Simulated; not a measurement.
```sh
dft run in.yaml --threads 4 --pin off --events-out ev --progress --plain --max-ram 9574MiB
```

```yaml
crystal:
  periodic: [false, false, false]
  atoms:
    - {symbol: N, position_ang: [0.147107, -0.031883, -1.953356]}
    - {symbol: H, position_ang: [1.111097, 0.158395, -2.227192]}
    - {symbol: H, position_ang: [-0.124225, -0.945889, -2.314043]}
    - {symbol: H, position_ang: [-0.457798, 0.680039, -2.361869]}
    - {symbol: H, position_ang: [0.074278, -0.009652, -0.882600]}
    - {symbol: O, position_ang: [-0.142859, 0.188107, 4.428989]}
    - {symbol: C, position_ang: [-0.521712, -0.116563, 3.224417]}
    - {symbol: O, position_ang: [0.085311, 0.189196, 2.214786]}
    - {symbol: H, position_ang: [0.688335, 0.691724, 4.409859]}
    - {symbol: H, position_ang: [-1.458124, -0.684748, 3.230990]}
basis:
  gaussian: {orbitals: "def2-TZVPPD.json"}
total_charge: 1
hamiltonian: {xc: {name: B3LYP}, dispersion: d4}
```

Geometry: a pair of rigid molecules at a changed separation.

Work out the structure from the coordinates.

The species is CH₆NO₂⁺. As SMILES it reads `O=CO.[NH4+]`. Judged by distances it falls into 2 fragments: NH4, CH2O2. It has no ring. Among its groups: carboxylic acid. Coordination: 1 N tetrahedral; 1 O bent; 1 C trigonal planar.

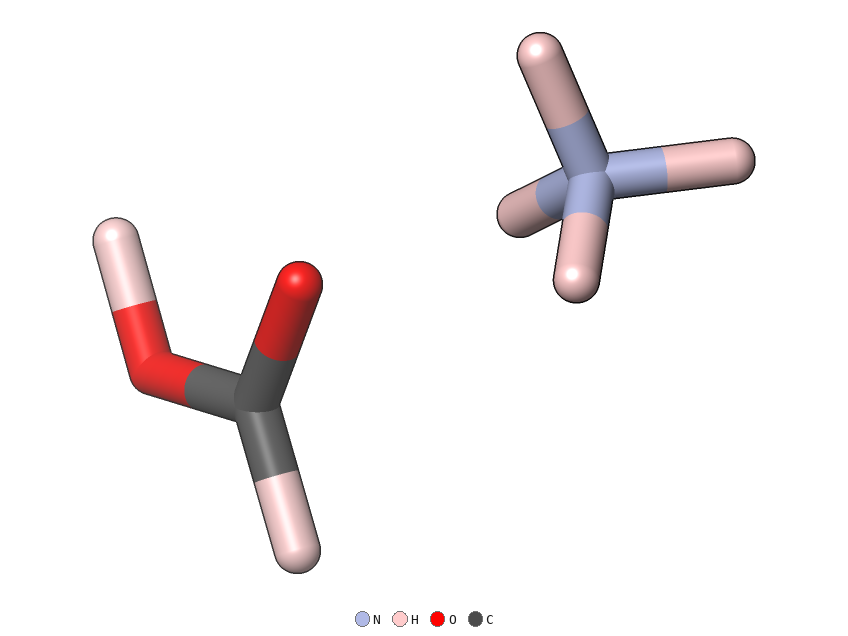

The B3LYP-D4/def2-TZVPPD run behind this (10 atoms in its input) took 1.7 s (wall time) on 4 threads of AMD EPYC 7R43. The host was shared, and the program was a development build.
